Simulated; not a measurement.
# RbZnH3 (model cell, started as cubic perovskite with Zn in the octahedra), mode at Γ of 132.9i cm⁻¹, pattern of space group no. 7: energy from the parent against largest atomic shift, fitted and tested on a withheld row

System: RbZnH3 (model cell, started as cubic perovskite with Zn in the octahedra), mode at Γ of 132.9i cm⁻¹, pattern of space group no. 7, 2 Rb, 2 Zn and 6 H in the cell. Cell as run: a = 5.430, b = 5.430, c = 5.061 Å, angles 90.0, 90.0, 90.0°, 10 atoms. From the study “RbZnH3 in P4bm, a phase reached by a soft mode: following an unstable mode”.

Method: DFT PBEsol, scalar-relativistic, plane waves, PAW; PAW set soft_1. Settings shared by all rows: cutoff 420 eV, 4×4×4 k-mesh. Each path keeps the symmetry of its pattern, so a lower phase may lie along a pattern not tried. The starting cell was built on a prototype and not taken from a measurement, so the phase need not exist.

Results; the value marked ? is withheld:

| largest atomic shift (Å) | energy from the parent (meV/atom) |
| --- | --- |
| 0 | 0.000 |
| 0.04 | -0.094 |
| 0.08 | -0.370 |
| 0.14 | -1.095 |
| 0.22 | ? |
| 0.32 | -4.478 |
| 0.45 | -5.670 |
| 0.6 | -0.357 |

**Question.** Fit the rows given and predict the energy from the parent at largest atomic shift = 0.22 Å.

**Law.** Measured from the parent, where it is zero, the energy is expanded in even powers of the amplitude, as for a mode whose two signs are alike. In symbols, E = c2 u² + c4 u⁴ + c6 u⁶, with energy from the parent in meV/atom.

**Fit.** Least squares on 6 rows gives c2 = -58.663, c4 = 140.135 and c6 = 55.7309.

| largest atomic shift (Å) | computed | fit | computed − fit |
| --- | --- | --- | --- |
| 0.04 | -0.094 | -0.0935 | -0.0005 |
| 0.08 | -0.370 | -0.3697 | -0.0003 |
| 0.14 | -1.095 | -1.0955 | 0.0005 |
| 0.32 | -4.478 | -4.4778 | -0.0002 |
| 0.45 | -5.670 | -5.6701 | 0.0001 |
| 0.6 | -0.357 | -0.3570 | 0.0000 |

The quadratic term is negative, so the parent is unstable along this mode; the fit's minimum lies at u = 0.434 Å, 5.71 meV/atom down.

**Prediction.** At largest atomic shift = 0.22 Å the law predicts -2.5047 meV/atom. The computed value is -2.504 meV/atom, within one unit of its last digit of the prediction. The row lies between fitted rows, so this is an interpolation. The miss is of the size of the rounding of the printed values.

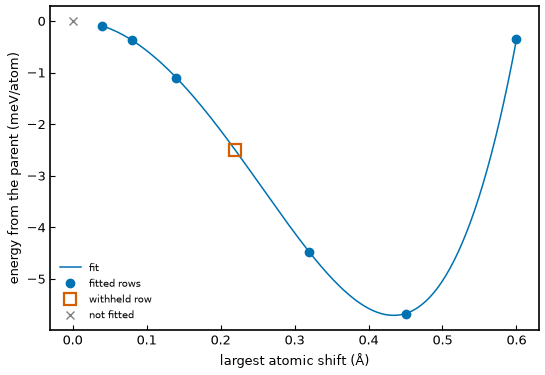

The rows, the fitted law and the withheld row.

Measured cost of this study's runs, whether or not they are used above (PBEsol, RbZnH3, cutoff 420 eV), all on 8 threads of Intel Xeon at 2.80GHz (Skylake/Cascade Lake), shared host:

| run | atoms | k-mesh | q-mesh | runs | wall time |
| --- | --- | --- | --- | --- | --- |
| SCF | 5 | 4×4×4 | – | 1 | 0.46 s |
| cell relaxation | 5 | 10×10×10 to 12×12×12 | – | 3 | 1.4 to 4.3 s each |
| DFPT phonons | 5 | 12×12×12 | various | 2 | 18 s to 6.7 min each |
| SCF | 10 | 4×4×4 to 10×8×8 | – | 29 | 1.4 to 2.9 s each |
| cell relaxation | 10 | 4×4×4 to 10×8×8 | – | 6 | 2.7 to 59 s each |
| DFPT phonons | 10 | 4×4×4 to 6×6×8 | – | 3 | 32 to 88 s each |
| SCF | 20 | 8×8×8 | – | 7 | 7.7 to 9.7 s each |
| cell relaxation | 20 | 8×8×8 | – | 1 | 63 s |

[Hosts, paths, dates, database ids (printed as entryN), source tags and the programs' standing remarks are cut or masked in the printed files.]
